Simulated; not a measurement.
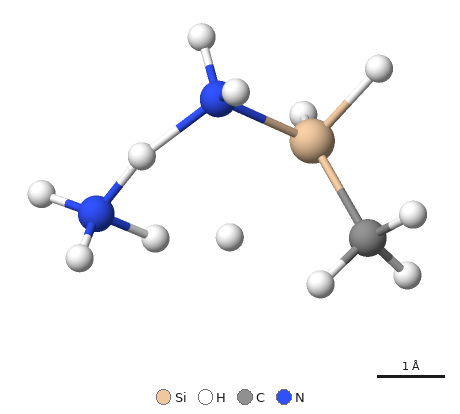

This is the input geometry for a constrained relaxation of CH$_{12}$N$_{2}$Si. Style: ball-and-stick. Shown face on.

The reaction that was planned forms Si1–N7, H6–N9, H2–H8 and breaks Si1–H2, H6–N7, H8–N9 (atoms numbered from 1 in input order).

All numbers below come from an electronic-structure code, RKS PBE0-D4/def2-SVP.

Input
```yaml
crystal:
  periodic: [false, false, false]
  atoms:
    - {symbol: Si, position_ang: [-0.181600, 0.155400, -1.257000]}
    - {symbol: H, position_ang: [0.651000, -1.334000, -0.198500]}
    - {symbol: H, position_ang: [-0.791400, 1.200800, -2.174900]}
    - {symbol: H, position_ang: [-0.685300, -1.007900, -1.983900]}
    - {symbol: C, position_ang: [1.523200, 0.966000, -1.041700]}
    - {symbol: H, position_ang: [-0.856000, -0.338300, 1.304400]}
    - {symbol: N, position_ang: [-1.220700, 0.497300, 0.202100]}
    - {symbol: H, position_ang: [0.290200, -1.430500, 0.954500]}
    - {symbol: N, position_ang: [-0.333600, -1.158400, 1.919900]}
    - {symbol: H, position_ang: [1.934600, 0.857100, -0.043800]}
    - {symbol: H, position_ang: [1.501400, 2.023900, -1.288100]}
    - {symbol: H, position_ang: [2.214700, 0.492200, -1.728900]}
    - {symbol: H, position_ang: [-1.152700, 1.471700, 0.460600]}
    - {symbol: H, position_ang: [-2.187600, 0.326000, -0.030800]}
    - {symbol: H, position_ang: [0.236000, -0.815300, 2.681500]}
    - {symbol: H, position_ang: [-0.942000, -1.905900, 2.224900]}
basis:
  gaussian: {orbitals: def2-SVP}
hamiltonian: {xc: pbe0, dispersion: d4}
relax: {f_tol: 0.04, max_steps: 150, escape_saddle: false, constraints: [{distance: [0, 6]}, {distance: [5, 8]}, {distance: [1, 7]}, {distance: [0, 1]}, {distance: [5, 6]}, {distance: [7, 8]}]}
```

Command:
```bash
dft run in.yaml --threads 8 --pin off --events-out ev --progress --plain --max-ram 19148MiB
```

> Predict the outcome.

The largest move after the best rigid fit is that of H12, 1.16 Å. By element the largest moves are H 1.16 Å, N 0.44 Å, C 0.36 Å, Si 0.23 Å. Among the contacts that change: Si1–H4 1.461 → 1.495 Å, C5–H10 1.085 → 1.105 Å, Si1–H3 1.519 → 1.538 Å, C5–H11 1.086 → 1.102 Å. Among the angles between lasting bonds that change: H4–Si1–C5 134.9° → 119.2°, C5–Si1–N7 109.9° → 117.6°, H4–Si1–N7 110.5° → 118.1°. Among other motions, groups turn about Si1–C5 by about 60°, Si1–N7 by about 50°. After 20 accepted moves (24 points after the start) the energy has fallen by 0.177 eV. The largest force component left free by the constraints goes from 0.62 to 0.032 eV/Å. The line search rejected the trial steps at points 3, 7, 10, 20 of the run, counted from 0. The forces were under the threshold at step 6 (counted from 0), but the run went on from there.

Step by step:

```
step  E − E(0), eV  largest force component, eV/Å      note
   0        0.0000                         0.6242          
   1       -0.0610                         0.2548          
   2       -0.0685                         0.1933          
   3       -0.0360                         0.5853  rejected
   4       -0.0860                         0.1318          
   5       -0.0924                         0.0404          
   6       -0.0983                         0.0360          
   7       -0.0944                         0.4245  rejected
   8       -0.1038                         0.0843          
   9       -0.1086                         0.1949          
  10       -0.1038                         0.4334  rejected
  11       -0.1187                         0.1194          
  12       -0.1281                         0.0998          
  13       -0.1366                         0.2396          
  14       -0.1418                         0.5404          
  15       -0.1669                         0.1097          
  16       -0.1704                         0.0480          
  17       -0.1715                         0.0731          
  18       -0.1728                         0.0839          
  19       -0.1737                         0.0577          
  20       -0.1737                         0.1024  rejected
  21       -0.1749                         0.0271          
  22       -0.1752                         0.1189          
  23       -0.1763                         0.0321          
  24       -0.1769                         0.0319
```

The structure at the end:

```xyz
16

Si   -0.2709    0.3608   -1.2250
H     0.0549   -1.4757   -0.4812
H    -0.6665    1.7745   -1.6837
H    -0.5993   -0.4192   -2.4569
C     1.5429    0.6997   -0.8042
H    -0.7454   -0.1693    1.2787
N    -1.4668    0.3361    0.1515
H     0.1811   -1.3595    0.7186
N    -0.0118   -0.8954    1.7875
H     1.6128    1.1567    0.1989
H     1.9546    1.4370   -1.5120
H     2.1579   -0.2112   -0.8130
H    -1.9951    1.2089    0.1935
H    -2.1397   -0.4196    0.0124
H     0.8181   -0.4677    2.1938
H    -0.4266   -1.5559    2.4414
```

After the run, drawn alike:

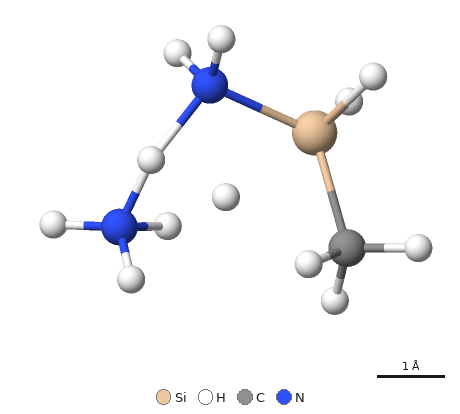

The PBE0-D4/def2-SVP run behind this (16 atoms in its input) took 28 s of wall time on 8 threads of Arm Neoverse V1. The host was shared with other jobs. The program was a development build.
